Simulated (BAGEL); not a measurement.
# CH5SeSi− (SMILES C[Se][SiH2-]) at 5 levels

Wanted: a comparison of 5 runs (HF/STO-3G, HF/3-21G, HF/6-31G*, B3LYP/6-31G*, PBE0/cc-pVDZ) of CH5SeSi−. 

Program for the calculation: BAGEL 1.2.2.

4 further runs of the same task are left out: 4 that didn't finish.

**1. The structure to begin with**

CH5SeSi− has 8 atoms, charge -1, and is taken as a singlet. As SMILES, `C[Se][SiH2-]`. The C1–H5 distance was set to 1.418 Å, away from the relaxed value.

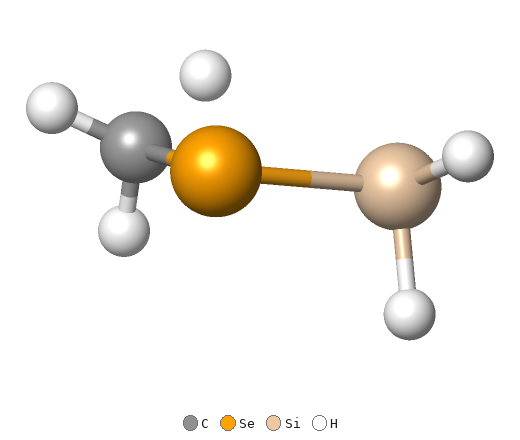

Viewed from a chosen angle; carbon grey, selenium orange, silicon light orange, hydrogen white.

**2. A single-point energy at HF/STO-3G (density fitting with qzvpp-jkfit) (run 1)**

File hf.json:

```json
{ "bagel" : [

{
  "title" : "molecule",
  "basis" : "sto-3g",
  "df_basis" : "qzvpp-jkfit",
  "angstrom" : "true",
  "geometry" : [
    { "atom" : "C", "xyz" : [      -0.989767,       1.159288,      -0.107681 ] },
    { "atom" : "Se", "xyz" : [      -0.041257,       0.473488,       1.452239 ] },
    { "atom" : "Si", "xyz" : [       0.896633,      -1.305062,       0.159719 ] },
    { "atom" : "H", "xyz" : [      -1.887107,       0.557988,      -0.260811 ] },
    { "atom" : "H", "xyz" : [      -0.140000,       1.040530,      -1.236500 ] },
    { "atom" : "H", "xyz" : [      -1.271337,       2.197588,       0.070889 ] },
    { "atom" : "H", "xyz" : [       2.043053,      -1.540942,       1.072939 ] },
    { "atom" : "H", "xyz" : [       0.016963,      -2.391022,       0.672839 ] }
  ]
},

{ "title" : "hf", "charge" : -1 },

{ "title" : "print", "file" : "orbitals.molden", "orbitals" : "true" }

]}
```

Run with:

```console
BAGEL_NUM_THREADS=1 BAGEL hf.json > hf.out
```

The log of the run:

```text
* using 1 threads per process

  ===============================================================
  ===============================================================

  *** Geometry ***

  { "atom" : "C", "xyz" : [     -1.870389,      2.190737,     -0.203488 ] },
  { "atom" : "Se", "xyz" : [     -0.077964,      0.894763,      2.744334 ] },
  { "atom" : "Si", "xyz" : [      1.694391,     -2.466210,      0.301825 ] },
  { "atom" : "H", "xyz" : [     -3.566115,      1.054445,     -0.492861 ] },
  { "atom" : "H", "xyz" : [     -0.264562,      1.966317,     -2.336646 ] },
  { "atom" : "H", "xyz" : [     -2.402479,      4.152839,      0.133961 ] },
  { "atom" : "H", "xyz" : [      3.860811,     -2.911958,      2.027561 ] },
  { "atom" : "H", "xyz" : [      0.032055,     -4.518377,      1.271481 ] },

  Number of auxiliary basis functions:      559

  Since a DF basis is specified, we compute 2- and 3-index integrals:
    o Being stored without compression. Storage requirement is 0.006 GB

  Number of basis functions:       37
  Number of electrons      :       59

    * METHOD: MOLECULE                             0.23

  *** RHF ***

  === Nuclear Repulsion ===
   235.9500041135

      * DIIS with orbital gradients will be used.

  === RHF iteration (sto-3g) ===
      0      -2699.22644683          0.00818725           0.04
      1      -2699.26660461          0.00307331           0.04
      2      -2699.27084304          0.00078799           0.04
      3      -2699.27140751          0.00013255           0.04
      4      -2699.27142826          0.00002727           0.04
      5      -2699.27142917          0.00000476           0.04
      6      -2699.27142920          0.00000126           0.04
      7      -2699.27142920          0.00000029           0.04
      8      -2699.27142920          0.00000006           0.04
      9      -2699.27142920          0.00000002           0.04
     10      -2699.27142920          0.00000000           0.04
    * SCF iteration converged.

    * Permanent dipole moment:
           (    0.806794,    -1.164091,    -0.134278) a.u.

    * METHOD: HF                                   0.59

    * METHOD: PRINT                                0.00

  ===============================================================
```

Wall time 1.1 s (1 thread of Arm Neoverse V2, shared host); peak memory 0.081 GiB.

**3. The energy at HF/3-21G (density fitting with qzvpp-jkfit) (run 2)**

File input.json:

```json
{ "bagel" : [

{
  "title" : "molecule",
  "basis" : "3-21g",
  "df_basis" : "qzvpp-jkfit",
  "angstrom" : true,
  "geometry" : [
    { "atom" : "C", "xyz" : [   -0.989767,    1.159288,   -0.107681 ] },
    { "atom" : "Se", "xyz" : [   -0.041257,    0.473488,    1.452239 ] },
    { "atom" : "Si", "xyz" : [    0.896633,   -1.305062,    0.159719 ] },
    { "atom" : "H", "xyz" : [   -1.887107,    0.557988,   -0.260811 ] },
    { "atom" : "H", "xyz" : [   -0.140000,    1.040530,   -1.236500 ] },
    { "atom" : "H", "xyz" : [   -1.271337,    2.197588,    0.070889 ] },
    { "atom" : "H", "xyz" : [    2.043053,   -1.540942,    1.072939 ] },
    { "atom" : "H", "xyz" : [    0.016963,   -2.391022,    0.672839 ] }
  ]
},
{
  "title" : "hf",
  "charge" : -1
},
{
  "title" : "print",
  "file" : "orbitals.molden",
  "orbitals" : true
}

]}
```

Run with:

```console
BAGEL_NUM_THREADS=1 BAGEL input.json > input.out
```

The log of the run:

```text
* using 1 threads per process

  ===============================================================
  ===============================================================

  *** Geometry ***

  { "atom" : "C", "xyz" : [     -1.870389,      2.190737,     -0.203488 ] },
  { "atom" : "Se", "xyz" : [     -0.077964,      0.894763,      2.744334 ] },
  { "atom" : "Si", "xyz" : [      1.694391,     -2.466210,      0.301825 ] },
  { "atom" : "H", "xyz" : [     -3.566115,      1.054445,     -0.492861 ] },
  { "atom" : "H", "xyz" : [     -0.264562,      1.966317,     -2.336646 ] },
  { "atom" : "H", "xyz" : [     -2.402479,      4.152839,      0.133961 ] },
  { "atom" : "H", "xyz" : [      3.860811,     -2.911958,      2.027561 ] },
  { "atom" : "H", "xyz" : [      0.032055,     -4.518377,      1.271481 ] },

  Number of auxiliary basis functions:      559

  Since a DF basis is specified, we compute 2- and 3-index integrals:
    o Being stored without compression. Storage requirement is 0.013 GB

  Number of basis functions:       54
  Number of electrons      :       59

    * METHOD: MOLECULE                             0.22

  *** RHF ***

  === Nuclear Repulsion ===
   235.9500041135

      * DIIS with orbital gradients will be used.

  === RHF iteration (3-21g) ===
      0      -2716.35232134          0.00880212           0.06
      1      -2716.38182313          0.00233439           0.06
      2      -2716.38456719          0.00108533           0.05
      3      -2716.38508686          0.00020768           0.05
      4      -2716.38513705          0.00006955           0.05
      5      -2716.38514420          0.00001662           0.05
      6      -2716.38514458          0.00000504           0.05
      7      -2716.38514462          0.00000130           0.06
      8      -2716.38514462          0.00000032           0.06
      9      -2716.38514462          0.00000011           0.06
     10      -2716.38514462          0.00000005           0.05
     11      -2716.38514462          0.00000002           0.06
     12      -2716.38514462          0.00000001           0.06
    * SCF iteration converged.

    * Permanent dipole moment:
           (    0.972507,    -1.262246,    -0.530103) a.u.

    * METHOD: HF                                   0.88

    * METHOD: PRINT                                0.01

  ===============================================================
```

Wall time 1.4 s (1 thread of Arm Neoverse V2, shared host); peak memory 0.097 GiB.

Runs 3 to 4 aren't shown in full; the table further down has their settings and results.

**4. The energy at PBE0/cc-pVDZ (density fitting with qzvpp-jkfit) (run 5)**

File input.json:

```json
{ "bagel" : [

{
  "title" : "molecule",
  "basis" : "cc-pvdz.json",
  "df_basis" : "qzvpp-jkfit",
  "angstrom" : true,
  "geometry" : [
    { "atom" : "C", "xyz" : [      -0.989767,       1.159288,      -0.107681 ] },
    { "atom" : "Se", "xyz" : [      -0.041257,       0.473488,       1.452239 ] },
    { "atom" : "Si", "xyz" : [       0.896633,      -1.305062,       0.159719 ] },
    { "atom" : "H", "xyz" : [      -1.887107,       0.557988,      -0.260811 ] },
    { "atom" : "H", "xyz" : [      -0.140000,       1.040530,      -1.236500 ] },
    { "atom" : "H", "xyz" : [      -1.271337,       2.197588,       0.070889 ] },
    { "atom" : "H", "xyz" : [       2.043053,      -1.540942,       1.072939 ] },
    { "atom" : "H", "xyz" : [       0.016963,      -2.391022,       0.672839 ] }
  ]
},

{
  "title" : "ks",
  "xc_func" : "pbe0",
  "charge" : -1
},

{
  "title" : "print",
  "file" : "orbitals.molden",
  "orbitals" : true
}

]}
```

The basis set cc-pVDZ is read from a file made from the Basis Set Exchange's data (not shown).

Run with:

```console
BAGEL_NUM_THREADS=1 BAGEL input.json > input.out
```

The log of the run:

```text
* using 1 threads per process

  ===============================================================
  ===============================================================

  *** Geometry ***

  { "atom" : "C", "xyz" : [     -1.870389,      2.190737,     -0.203488 ] },
  { "atom" : "Se", "xyz" : [     -0.077964,      0.894763,      2.744334 ] },
  { "atom" : "Si", "xyz" : [      1.694391,     -2.466210,      0.301825 ] },
  { "atom" : "H", "xyz" : [     -3.566115,      1.054445,     -0.492861 ] },
  { "atom" : "H", "xyz" : [     -0.264562,      1.966317,     -2.336646 ] },
  { "atom" : "H", "xyz" : [     -2.402479,      4.152839,      0.133961 ] },
  { "atom" : "H", "xyz" : [      3.860811,     -2.911958,      2.027561 ] },
  { "atom" : "H", "xyz" : [      0.032055,     -4.518377,      1.271481 ] },

  Number of auxiliary basis functions:      559

  Since a DF basis is specified, we compute 2- and 3-index integrals:
    o Being stored without compression. Storage requirement is 0.032 GB

  Number of basis functions:       84
  Number of electrons      :       59

    * METHOD: MOLECULE                             0.30

  *** Kohn-Sham DFT ***

    * Removing 13356 points whose weight is below 1.00e-10
    * Grid points: 105892

  === Nuclear Repulsion ===
   235.9500041135

       - DIIS with orbital gradients will be used.

  === KS iteration (pbe0 / cc-pvdz.json) ===
      0      -2692.25461806          0.06728923           0.43
      1      -2595.26886655          0.21540089           0.45
      2      -2689.70640612          0.05280854           0.39
      3      -2599.49008041          0.19558710           0.38
      4      -2600.34914045          0.19058599           0.43
      5      -2601.51362567          0.18554218           0.38
[... 40 lines of this table left out ...]
     46      -2731.65595927          0.00000002           0.38
     47      -2731.65595927          0.00000000           0.38
    * SCF iteration converged.

    * Permanent dipole moment:
           (    0.956245,    -1.319144,    -0.595113) a.u.

    * METHOD: KS                                  19.18

    * METHOD: PRINT                                0.01

  ===============================================================
```

Wall time 20 s (1 thread of Arm Neoverse V2, shared host); peak memory 0.46 GiB.

**5. The series**

| run | level | energy (Eh) | HOMO energy (eV) | LUMO energy (eV) | HOMO–LUMO gap (eV) | wall time |
| --- | --- | --- | --- | --- | --- | --- |
| 1 | HF/STO-3G (density fitting with qzvpp-jkfit) | -2699.271429 | 1.92 | 16.02 | 14.10 | 1.1 s |
| 2 | HF/3-21G (density fitting with qzvpp-jkfit) | -2716.385145 | -2.09 | 8.49 | 10.58 | 1.4 s |
| 3 | HF/6-31G* (density fitting with qzvpp-jkfit, spherical functions) | -2729.180832 | -2.15 | 7.95 | 10.10 | 1.9 s |
| 4 | B3LYP/6-31G* (density fitting with qzvpp-jkfit, spherical functions) | -2731.881434 | 0.19 | 4.75 | 4.56 | 17 s |
| 5 | PBE0/cc-pVDZ (density fitting with qzvpp-jkfit) | -2731.655959 | -0.01 | 4.92 | 4.94 | 20 s |

**6. Results**

```
                                                    quantity           value
                                         run 5: total energy  -2731.65596 Eh
                                          run 5: HOMO energy        -0.01 eV
                                          run 5: LUMO energy         4.92 eV
run 5: HOMO–LUMO gap (to an unbound level, set by the basis)         4.94 eV
```

**Reading.** The HOMO–LUMO gap runs from 4.56 eV (B3LYP/6-31G*) to 14.10 eV (HF/STO-3G). The two ends differ in method and basis. The empty levels of an anion lie above zero and hang on the basis. Totals of different functionals can't be ranked against each other. In runs 1, 4 the HOMO lies above zero, so the outermost electron may be held by the basis alone. In run 1 the basis is minimal, so the values are rough. All runs together took 41 s, the longest 20 s.
